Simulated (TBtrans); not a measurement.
# Thiophenedithiol between adatoms on two Pt(111) faces, 3 x 3 cell: one junction, two ways to compute it

The conductance of thiophenedithiol between adatoms on two Pt(111) faces, 3 x 3 cell, counted for one cell of the surface net, at zero bias, for electrons of each energy, on one geometry (PBE, SIESTA), by DZP basis; SZP basis. SZ, SZP and DZP are atomic-orbital bases of growing size. The atoms stand where they were built, without relaxation. Spin–orbit coupling is left out. Both spins are treated alike.

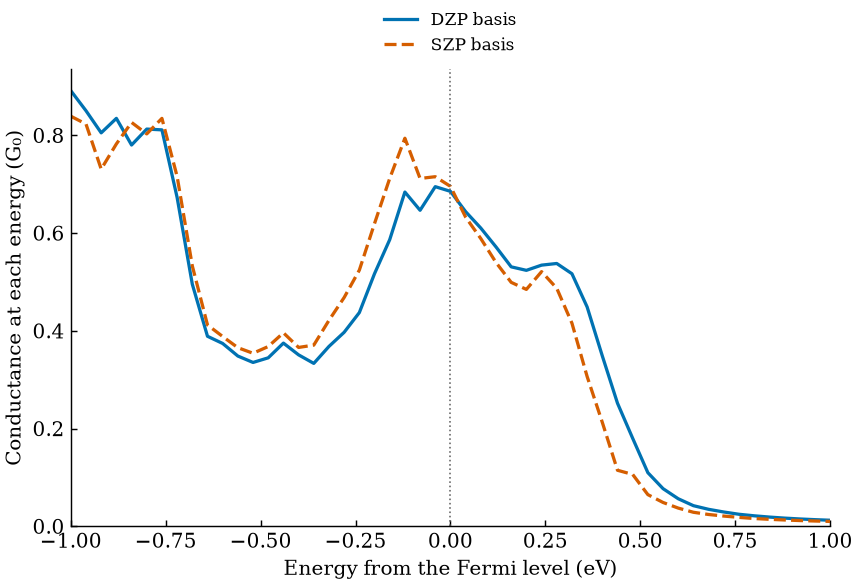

| run | conductance at the Fermi level (G₀ = 2e²/h) |
| --- | --- |
| DZP basis | 0.686 |
| SZP basis | 0.696 |

At the Fermi level the conductances lie within 2 % of each other. Over the whole window the curves differ from the first one by 0.06 (root mean square). The largest difference from the first one anywhere in the window is 0.14 G₀. Peaks and dips narrower than the step between energies can be missed or misdrawn.

Wall times in the study that this comes from, which may hold more runs than are used here (TBtrans, transmission, PBE, H2Pt74C4S3, 83 atoms, k-mesh 4×4×2, transverse mesh 4×4), all on 4 MPI ranks of Arm Neoverse V1, shared host:

| basis | wall time |
| --- | --- |
| DZP | 32 min |
| SZP | 11 min |

Each time is that of one step. Some steps read the files of earlier runs, which need not all be listed here.
